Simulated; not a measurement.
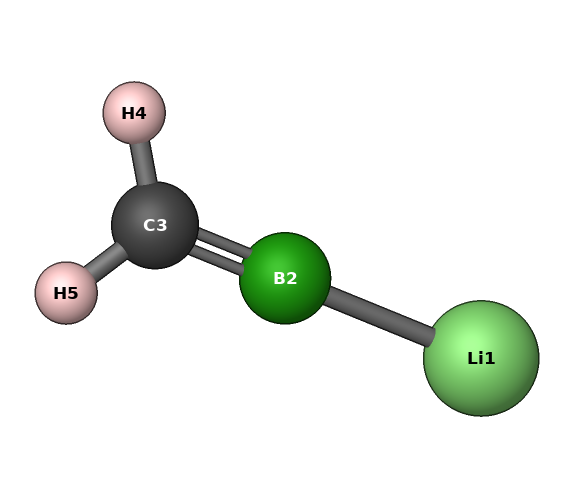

The questions are on Mulliken charges. Computed geometry: PBE0-D4/def2-TZVP optimisation. No frequency run is at hand to confirm it as a minimum. Properties computed with RKS PBE0-D4/def2-TZVP.

List the Mulliken charges.

```json
{"atom": "Li1", "value (e)": "0.62"}
{"atom": "B2", "value (e)": "−0.45"}
{"atom": "C3", "value (e)": "−0.41"}
{"atom": "H4", "value (e)": "0.12"}
{"atom": "H5", "value (e)": "0.12"}
```

Mulliken values depend strongly on the basis set and can even reverse the polarity of a bond.

Timing: the PBE0-D4/def2-TZVP relaxation behind this (5 atoms in its input) took 4.4 s of wall time on 2 threads of Arm Neoverse V2. The host was shared with other jobs. The program was a development build.
